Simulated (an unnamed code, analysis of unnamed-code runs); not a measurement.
# Vibrations at Mg_B in BN (F-43m)

Aim: the vibrational modes that Mg_B brings to BN (F-43m) at charge −1. Model: a cell of 64 host atoms with 1 B taken out and 1 Mg put in, relaxed beforehand.

Method: plane-wave PAW DFT, LDA; finite-displacement force constants among the atoms nearest to a defect, the others at rest, in the unnamed code.

**1. Starting point**

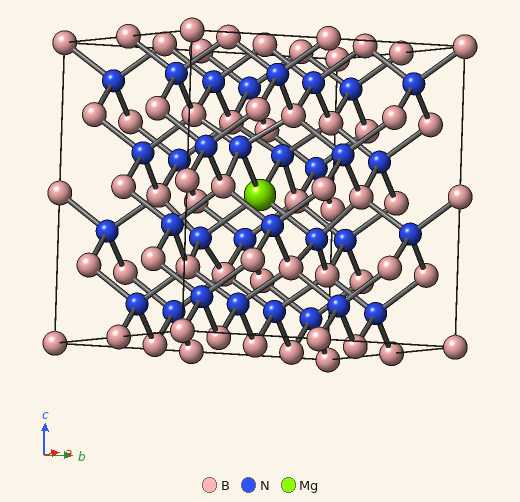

The cell as given, slightly off an axis (boron pink, nitrogen blue, magnesium green). Bonds to atoms that aren't drawn are left out. Some periodic images of atoms are drawn too.

The cell holds 64 atoms: 31 B, 32 N and 1 Mg. Its edges and angles: a = 7.161 Å, b = 7.161 Å, c = 7.161 Å, α = 90.0°, β = 90.0°, γ = 90.0°. It derives from BN (space group F-43m). Nearest the centre at fractional (0.500, 0.500, 0.500): Mg57 at 0.01 Å, N31 at 1.79 Å, N8 at 1.80 Å, N46 at 1.81 Å, N53 at 1.81 Å, B27 at 2.55 Å, B12 at 2.55 Å, B28 at 2.55 Å. The cell carries charge −1.

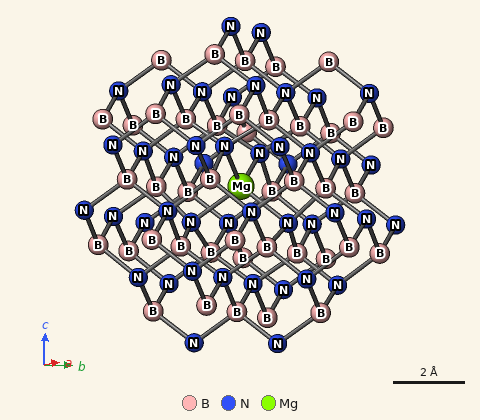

The atoms within 5 Å of the centre.

Coordinates:

```xyz
64
Lattice="7.1611 0.0000 0.0000 0.0000 0.0000 -7.1611 0.0000 7.1611 0.0000" Properties=species:S:1:pos:R:3 pbc="T T T"
B     0.0121   -0.0027   -0.0003
B     0.0055    1.7854   -1.7884
B     1.8001    1.7854    0.0063
B     1.8002   -0.0093   -1.7884
N     0.8820    2.6808   -0.8702
N     0.8820    0.8672   -2.6838
N     2.6956    0.8672   -0.8702
N     2.5524    2.5377   -2.5406
B     0.0120    3.5778   -0.0003
B     0.0186    5.3703   -1.7884
B     1.8001    5.3703   -0.0069
B     1.7803    3.5456   -1.7685
N     0.9072    6.2632   -0.8955
N     0.9065    4.4711   -2.6876
N     2.6994    4.4711   -0.8948
N     2.6994    6.2639   -2.6876
B     0.0121   -0.0027   -3.5808
B     0.0186    1.7854   -5.3733
B     1.7803    1.7656   -3.5485
B     1.8001    0.0039   -5.3733
N     0.9066    2.6846   -4.4741
N     0.9072    0.8925   -6.2662
N     2.6994    0.8918   -4.4741
N     2.6994    2.6846   -6.2669
B     0.0121    3.5778   -3.5809
B     0.0055    5.3703   -5.3733
B     1.7803    5.3902   -3.6131
B     1.7803    3.6101   -5.3931
N     0.8820    6.2885   -4.4779
N     0.8820    4.4749   -6.2915
N     2.5524    4.6181   -4.6211
N     2.6956    6.2885   -6.2915
B     3.5926   -0.0027   -0.0003
B     3.5603    1.7655   -1.7686
B     5.3851    1.7854   -0.0069
B     5.3851    0.0039   -1.7884
N     4.4859    2.6846   -0.8948
N     4.4858    0.8918   -2.6876
N     6.2780    0.8925   -0.8955
N     6.2787    2.6846   -2.6876
B     3.5926    3.5778   -0.0003
B     3.6249    5.3902   -1.7685
B     5.3851    5.3703    0.0063
B     5.4049    3.6101   -1.7686
N     4.4897    6.2885   -0.8702
N     4.6328    4.6181   -2.5406
N     6.3032    4.4749   -0.8702
N     6.3033    6.2885   -2.6838
B     3.5926   -0.0027   -3.5808
B     3.6249    1.7655   -5.3932
B     5.4049    1.7655   -3.6131
B     5.3851   -0.0093   -5.3733
N     4.6329    2.5376   -4.6211
N     4.4897    0.8672   -6.2915
N     6.3033    0.8672   -4.4779
N     6.3033    2.6808   -6.2915
Mg    3.5927    3.5778   -3.5809
B     3.5603    5.3902   -5.3931
B     5.4049    5.3901   -3.5485
B     5.4049    3.5455   -5.3931
N     4.4859    6.2639   -4.4741
N     4.4858    4.4711   -6.2669
N     6.2787    4.4711   -4.4741
N     6.2780    6.2632   -6.2662
```

The cell's shortest repeat is 7.2 Å.

**2. Vibrational modes, charge −1**

Forces under small displacements give the force constants. A mode that lives on the defect needs only the atoms around it, at up to six displacements each.

The 5 atoms nearest to the defect's starting centre are displaced in turn, the others stay at rest.

phon.qm1/input.yaml reads:

```yaml
crystal:
  lattice:
    - [7.16112293, 0.0, 0.0]
    - [0.0, 0.0, -7.16112293]
    - [0.0, 7.16112293, 0.0]
  atoms:
    - { symbol: B, position: [0.00168554263, 4.218956e-05, -0.00038029491] }
    - { symbol: B, position: [0.00076342101, 0.24973450697, 0.24931439857] }
    - { symbol: B, position: [0.25137603074, -0.00087932834, 0.2493147348] }
    - { symbol: B, position: [0.25137827045, 0.24973396015, -0.00129933214] }
    - { symbol: "N", position: [0.12315999933, 0.12151686958, 0.37435147686] }
    - { symbol: "N", position: [0.12316177576, 0.37477216078, 0.12110154202] }
    - { symbol: "N", position: [0.37641477294, 0.12151732078, 0.12109803582] }
    - { symbol: "N", position: [0.35642455881, 0.35477565596, 0.35436518881] }
    - { symbol: B, position: [0.00168179519, 4.023437e-05, 0.49962116013] }
    - { symbol: B, position: [0.00260223225, 0.24973428645, 0.74992568808] }
    - { symbol: B, position: [0.2513779661, 0.00095776877, 0.74992714731] }
    - { symbol: B, position: [0.24860973542, 0.24696115373, 0.49511214243] }
    - { symbol: "N", position: [0.1266905672, 0.12504599773, 0.87461481661] }
    - { symbol: "N", position: [0.1265930519, 0.37530338799, 0.62435556237] }
    - { symbol: "N", position: [0.37694721812, 0.12494697621, 0.62435676366] }
    - { symbol: "N", position: [0.37694786038, 0.37530525382, 0.87471187582] }
    - { symbol: B, position: [0.00168398863, 0.50003934169, -0.0003788048] }
    - { symbol: B, position: [0.00260333438, 0.75034548534, 0.24931332836] }
    - { symbol: B, position: [0.24861063044, 0.49552711137, 0.24654962263] }
    - { symbol: B, position: [0.25137704459, 0.75034470538, 0.00054179359] }
    - { symbol: "N", position: [0.12659402243, 0.62477428191, 0.37488697325] }
    - { symbol: "N", position: [0.12669050622, 0.87503336504, 0.12462645662] }
    - { symbol: "N", position: [0.37694894444, 0.62477439239, 0.12453224509] }
    - { symbol: "N", position: [0.37694808386, 0.87512941154, 0.37488538761] }
    - { symbol: B, position: [0.00168436683, 0.50004032151, 0.49962055962] }
    - { symbol: B, position: [0.00076290214, 0.75034610146, 0.74992712889] }
    - { symbol: B, position: [0.24860606736, 0.50454912558, 0.75269653112] }
    - { symbol: B, position: [0.24860977027, 0.75311467524, 0.50413132435] }
    - { symbol: "N", position: [0.12316009598, 0.62530738005, 0.87814238057] }
    - { symbol: "N", position: [0.12316024007, 0.87856140726, 0.62489047483] }
    - { symbol: "N", position: [0.35641976066, 0.64529895777, 0.64488303812] }
    - { symbol: "N", position: [0.37641510441, 0.87855998844, 0.87814390197] }
    - { symbol: B, position: [0.50168356144, 3.912749e-05, -0.00037917224] }
    - { symbol: B, position: [0.49717146436, 0.24696545977, 0.24654580638] }
    - { symbol: B, position: [0.75199121745, 0.00096101991, 0.24931713714] }
    - { symbol: B, position: [0.75198904077, 0.24973233065, 0.00054014199] }
    - { symbol: "N", position: [0.62641926116, 0.12494994717, 0.3748863306] }
    - { symbol: "N", position: [0.62641643399, 0.37530456606, 0.12453082362] }
    - { symbol: "N", position: [0.8766785898, 0.12504537036, 0.12462669399] }
    - { symbol: "N", position: [0.87677224499, 0.37530739296, 0.37488643976] }
    - { symbol: B, position: [0.50168238559, 3.876278e-05, 0.49962073687] }
    - { symbol: B, position: [0.50619172232, 0.24696516187, 0.75269677609] }
    - { symbol: B, position: [0.75198904593, -0.00088146946, 0.74992401032] }
    - { symbol: B, position: [0.754755341, 0.24696801604, 0.50412907274] }
    - { symbol: "N", position: [0.62695102042, 0.1215163969, 0.87814308419] }
    - { symbol: "N", position: [0.64694084315, 0.35477909564, 0.64488354534] }
    - { symbol: "N", position: [0.88020384877, 0.12151788699, 0.6248882319] }
    - { symbol: "N", position: [0.88020540673, 0.37477005741, 0.87814386164] }
    - { symbol: B, position: [0.50168376773, 0.50004016036, -0.00037764294] }
    - { symbol: B, position: [0.50619382006, 0.75311673407, 0.24654357426] }
    - { symbol: B, position: [0.75476082322, 0.50455056774, 0.24654498212] }
    - { symbol: B, position: [0.75199089212, 0.75034811413, -0.00130120116] }
    - { symbol: "N", position: [0.64694699717, 0.64530279959, 0.35435317299] }
    - { symbol: "N", position: [0.62695299208, 0.87856311684, 0.12109810279] }
    - { symbol: "N", position: [0.88020728636, 0.62530929665, 0.12109695553] }
    - { symbol: "N", position: [0.88020640931, 0.87856086901, 0.37435183255] }
    - { symbol: Mg, position: [0.50168840232, 0.50005041414, 0.49961671092] }
    - { symbol: B, position: [0.49717019266, 0.75311172328, 0.75269725969] }
    - { symbol: B, position: [0.75475918789, 0.49552973438, 0.75269504176] }
    - { symbol: B, position: [0.75475850002, 0.75311272315, 0.4951086766] }
    - { symbol: "N", position: [0.62641806147, 0.62477537086, 0.8747114205] }
    - { symbol: "N", position: [0.6264170669, 0.87512664363, 0.62435253681] }
    - { symbol: "N", position: [0.87677206392, 0.62477253935, 0.62435514703] }
    - { symbol: "N", position: [0.87667840986, 0.87503570663, 0.87461438994] }
  host:
    repeats: [2, 2, 2]
    atoms:
      - { symbol: B, position: [0.0, 0.0, 0.0] }
      - { symbol: B, position: [0.0, 0.5, 0.5] }
      # ... 6 more atoms of the perfect host
total_charge: -1
basis:
  ecutwfc: 420
  xc_grid: 2
hamiltonian:
  xc: lda
kpoints:
  mp_grid: { grid: [1, 1, 1] }
scf:
  occupations: { method: fermi_dirac, width: 0.01 }
  max_iter: 100
output: {}
checkpoint:
  read: "../qm1.relax_smeared.run"
  write: "../phon.qm1.run"
  compress: false
  write_wavefunctions: false
  write_every: 100000
phonons:
  supercell: [1, 1, 1]
  displaced_sites: [7, 30, 45, 52, 56]
```

On the command line:

```
$ dft run input.yaml --threads 4 --pin off --max-ram 8478MiB --backend cpu --events-out ev --progress --plain --runs-dir out
```

Numbers of over 12 decimals in the logs are rounded to 6 here.

The program printed:

```text
[... repeated set-up lines and file paths are left out, and long positions are rounded to six places ...]
Warning: the atoms were moved onto the symmetric positions of the space group found under crystal.symmetry.tolerance 1.0e-5 (fractional; [...]
Warning: at least one further symmetry operation maps every atom of the structure, as the run holds it, onto an atom to within 1.87e-5 (fractional), and is not used: to satisfy it, and what else the atoms miss by up to 2.00e-5, twice [...]
Warning: checkpoint.read: the run can stay near the saved state's solution: 48 site(s) moved relative to the saved geometry (max |Δs| = 4.129e-6 fractional); [...]
Engine: dft, aarch64-unknown-linux-gnu
Pseudopotentials: kind: paw
Pseudopotential: B, paw, valence charge 3, recommended cutoff 420 eV (normal), B.paw
Pseudopotential: N, paw, valence charge 5, recommended cutoff 420 eV (normal), N.paw
Pseudopotential: Mg, paw, valence charge 10, recommended cutoff 420 eV (normal), Mg.paw
Functional definition: SPW92
  exchange = slater_x
  correlation = pw_c
Crystal: 64 atoms, lattice volume = 367.234 Å³
Basis set: ecut = 420 eV, 7123 PW (Γ), exchange–correlation on 96×96×96 points (8 copies of the dense FFT grid, shifted against one another)
Bands: 196, of which v1, the nominal top of the filled ones, is band 132 counted from 1 (131 counted from 0)
Symmetry: 6 space group operations
k-points: 1
Non-local potential: B, projectors of the file, l = 0: 2, l = 1: 2, l = 2: 1
Non-local potential: N, projectors of the file, l = 0: 2, l = 1: 2, l = 2: 1
Non-local potential: Mg, projectors of the file, l = 0: 3, l = 1: 2, l = 2: 1
PAW form: soft (Blöchl's): semilocal exchange-correlation on the pseudo side does not see the compensation charge
PAW frozen core: B, regenerated for the run's functional, and the local potential with it (the file was generated under x = pbe(κ = 0.804, μ = 0.219515), c = pbe(β = 0.066725))
PAW frozen core: N, regenerated for the run's functional, and the local potential with it (the file was generated under x = pbe(κ = 0.804, μ = 0.219515), c = pbe(β = 0.066725))
PAW frozen core: Mg, regenerated for the run's functional, and the local potential with it (the file was generated under x = pbe(κ = 0.804, μ = 0.219515), c = pbe(β = 0.066725))
PAW one-centre angular grid: B, 110 points (default); XC on 64 Gauss nodes
PAW one-centre angular grid: N, 110 points (default); XC on 64 Gauss nodes
PAW one-centre angular grid: Mg, 110 points (default); XC on 64 Gauss nodes
Initial density: read from a saved state, or passed on in memory by an earlier SCF of this step, an earlier step, the calling program or the single point that the run made first, carried with its atoms to this geometry
Initial wavefunctions: pseudopotential atomic-orbital guess
Functional: x = slater, c = lda
iter 1 solved again at ethr=5.95e-9 eV; its pass at ethr=3.10e-3 eV (dr2=1.57e-5 eV) is discarded
SCF iter   1: F=—  HF=-18577.612829 eV  |F-HF|=—  |Δ(HF+E_count)|=         —  Δρ=1.48e-6  dr2=9.82e-9  ethr=5.95e-9  ⟨swp⟩=10.0  Hψ=1766  notcnv=0
preconditioner: auto → Resta (q_TF=auto, 2.582 Å⁻¹)  ε∞=4.0  [insulator: Δε(μ)=3.998 eV  Ē_g=17.931 eV  σ=0.010 eV  W_gap=1.00  n_scr=92 (ndim 8)  ℏωp=31.0 eV  f_vac=0.000  D(μ)=0.00/eV (n_scr^D=0)  ε∞_Penn≈4.0]
SCF iter   2: F=—  HF=-18577.612848 eV  |F-HF|=—  |Δ(HF+E_count)|=   1.89e-5  Δρ=6.54e-7  dr2=1.82e-9  ethr=3.72e-12  ⟨swp⟩=2.0  Hψ=328  notcnv=0
SCF iter   3: F=—  HF=-18577.612848 eV  |F-HF|=—  |Δ(HF+E_count)|=  4.44e-10  Δρ=3.00e-7  dr2=4.17e-10  ethr=1.00e-12  ⟨swp⟩=1.0  Hψ=196  notcnv=0
SCF iter   4: F=-18577.612848 eV  HF=-18577.612848 eV  |F-HF|=0.00e0  |Δ(HF+E_count)|=  1.31e-10  Δρ=2.60e-8  dr2=2.01e-12  ethr=1.00e-12  ⟨swp⟩=8.0  Hψ=842  notcnv=0
SCF 1 converged in 4 iterations: F = -18577.612848 eV  dr2 = 2.01e-12
[...]
Symmetry: 2 space group operations
[...]
SCF 2 converged in 7 iterations: F = -18577.612750 eV  dr2 = 2.88e-12
[...]
SCF 3 converged in 4 iterations: F = -18577.612754 eV  dr2 = 4.89e-13
[...]
SCF 4 converged in 7 iterations: F = -18577.612713 eV  dr2 = 4.94e-12
[...]
SCF 5 converged in 4 iterations: F = -18577.612713 eV  dr2 = 5.75e-13
Symmetry: 1 space group operations
[...]
SCF 6 converged in 7 iterations: F = -18577.612714 eV  dr2 = 4.16e-12
[...]
SCF 7 converged in 4 iterations: F = -18577.612712 eV  dr2 = 5.44e-13
[...]
SCF 8 converged in 7 iterations: F = -18577.612712 eV  dr2 = 4.20e-12
[...]
SCF 9 converged in 4 iterations: F = -18577.612714 eV  dr2 = 5.45e-13
SCF converged after 4 iterations
Free energy (F): -18577.612848 eV
Harris-Foulkes:  -18577.612848 eV  (|F-HF|=0.00e0)
Internal energy: -18577.612848 eV  (E = F + TS)
E sigma→0 (E₀):  -18577.612848 eV
Fermi energy:    13.954127 eV
--- Per-component energies (eV) ---
  E_band       = 665.739999
  E_kinetic    = 6079.095116
  E_local      = -7034.068941  (includes V_loc(G=0)·N_el)
  E_nonlocal   = 1974.075384
  E_hartree    = 2093.931924
  E_xc         = -2994.583780
  E_vxc        = -3743.428404  (∫ρ·V_xc dr)
  E_paw        = -6330.976720  (= ΣΔE_a)
  E_vpaw       = -797.800142  (= ΣTr[D̂ρ^β])
  E_aug_tail   = 0.003214  (compensation charges beyond the density's cutoff)
  E_ewald      = -12369.221796
  E_core_change = 4.132752  (= ΣΔE_core)
  E_smearing   = -0.000000  (= −TS)
  E_closure    = -0.000000  (closes the sum)
  E_deformation_potential = -21.681533  (in the stress; not in F)
  Σ components = -18577.612848   (vs F -18577.612848, Δ=0.00e0)
--- Forces (eV/Å), atoms counted from 1 ---
  atom   1  B     -0.00026838     0.00026838     0.00026838
  atom   2  B     -0.00013704    -0.00006859     0.00015355
  [... 5 atoms left out ...]
  atom   8  N      0.00034819    -0.00025884    -0.00034819
  [... 3 atoms left out ...]
  atom  12  B      0.00044126    -0.00024938    -0.00044126
  [... 6 atoms left out ...]
  atom  19  B      0.00008462     0.00038039     0.00027749
  [... 7 atoms left out ...]
  atom  27  B      0.00044126    -0.00044126    -0.00024938
  atom  28  B      0.00008462     0.00027749     0.00038039
  [... 2 atoms left out ...]
  atom  31  N      0.00034819    -0.00034819    -0.00025884
  [... 10 atoms left out ...]
  atom  42  B      0.00024938    -0.00044126    -0.00044126
  [... 3 atoms left out ...]
  atom  46  N      0.00025884    -0.00034819    -0.00034819
  [... 6 atoms left out ...]
  atom  53  N      0.00001669    -0.00001669    -0.00001669
  [... 3 atoms left out ...]
  atom  57  Mg    -0.00075352     0.00075352     0.00075352
  [... 7 atoms left out ...]
  max |Σ_I F_I| component: 9.19e-8 eV/Å
--- Band table (eV) ---
  k-point 0: bands = ["-59.5679", "-27.0446", "-27.0446", "-27.0446", [... 188 left out ...] "24.1776", "24.1776", "24.1777", "24.3013"]
--- Phonons: 8 displaced members + reference (amplitude 0.0025 Å, Σ member SCF iterations 44) ---
  symmetry images taken by strict's conditions (phonons.symmetry_images: auto; settled by no image being taken that strict refuses)
  force constants formed among 5 of 64 sites (N 7, N 30, N 45, N 52, Mg 56); the other 59 at rest. The modes move the named sites alone.
  the frequencies, the zero-point energy and the sums are of the block with the acoustic sum rule laid on its rows. Row sums over every site: 3.5e-4 eV/Å² at the most
  transpose residual: 1.5e-4 eV/Å²
  largest component of a force at the reference: 7.5e-4 eV/Å on a named site, 4.4e-4 eV/Å on a site at rest
  frequencies among the named sites at Γ of the cell (cm⁻¹): 403.07 403.07 403.11 891.58 891.60 891.60 919.48 919.48 919.50 921.65 921.65 943.63 1010.07 1010.07 1010.15
  unstable modes among the named sites: 0
  frequencies as built, with no sum rule (cm⁻¹): 403.07 403.07 403.11 891.58 891.60 891.60 919.48 919.48 919.51 921.65 921.65 943.63 1010.08 1010.08 1010.15
  zero-point energy: 0.772405 eV/cell   skipped modes (ω ≤ 0): 0
  not written: the harmonic force-constant file, the file of eigenvectors (these modes' are written with the force constants), the density of states and the dispersion, which are of every site
```

Elapsed: 19 s, on 4 threads of Arm Neoverse V2, shared host; peak memory 0.49 GiB; 51 s of CPU time.

Frequencies (cm⁻¹): 403, 403, 403, 892, 892, 892, 919, 919, 920, 922, 922, 944, 1010, 1010, 1010.

The highest modes, neighbours within 0.3 cm⁻¹ together, with the atoms that hold the largest share of the mass-weighted motion:

```
mode (cm⁻¹)  modes  mostly on  share
       1010      3  4 N atoms   0.79
        944      1  4 N atoms   1.00
        922      2  4 N atoms   1.00
        919      3  4 N atoms   1.00
        892      3  4 N atoms   1.00
```

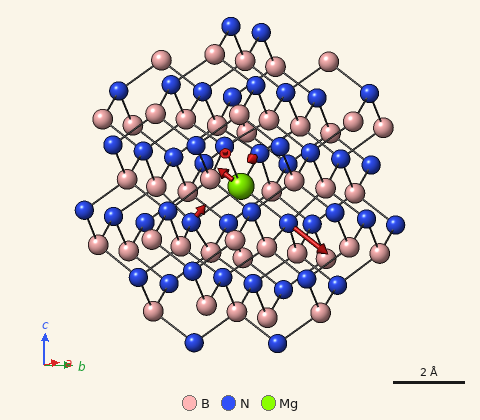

Displacements in the mode at 1010 cm⁻¹; arrows are exaggerated.

The same force constants with one atom's mass changed (harmonic; one of equivalent atoms and modes; a selection: the three modes with most weight on each atom were tried, and rows pass where the shift fits the atom's share).

```
atom  mass (u)  new mass (u)  mode (cm⁻¹)  with the new mass (cm⁻¹)  old over new
Mg57    24.305        25.983          403                       392         1.027
 N31    14.007        15.000         1010                       993         1.017
 N31    14.007        15.000          920                       909         1.012
```

**3. Outcome**

* atoms displaced: 5
* highest modes: 1010 (3 modes), 944, 922 (2 modes), 919 (3 modes) cm⁻¹
* highest mode lies on: 4 N atoms, share 0.79

In words: The highest mode among the displaced atoms lies at 1010 cm⁻¹, with a share of 0.79 on 4 N atoms. No mode lies more than 3 % above the host's highest zone-centre mode (1303 cm⁻¹, from a linear-response run of the host's unit cell, which may be at another functional or a lower cutoff, so it is good to some per cent); those near or below it would mix with host modes that the held atoms shut out, so they aren't local modes for certain. In the relaxed cell the nearest neighbours of Mg57 are N53 at 1.80 Å, N31 at 1.80 Å and N8 at 1.80 Å. Limits: harmonic modes at zero temperature, the far atoms held, one cell of 64 atoms sampled at the zone centre, and LDA's own bond lengths, which move frequencies by a few per cent.

[Logs are printed without paths, hosts, clocks, repeated set-up lines and the standing remarks that a program may print on its own settings, such as how far it seeks lower states.]

[Hosts, paths, dates, database ids (printed as entryN), source tags and the programs' standing remarks are cut or masked in the printed files.]

[For some hosts the program warned that the k-mesh of the response run may be too coarse for force constants and the static dielectric constant; such warnings are not shown here.]
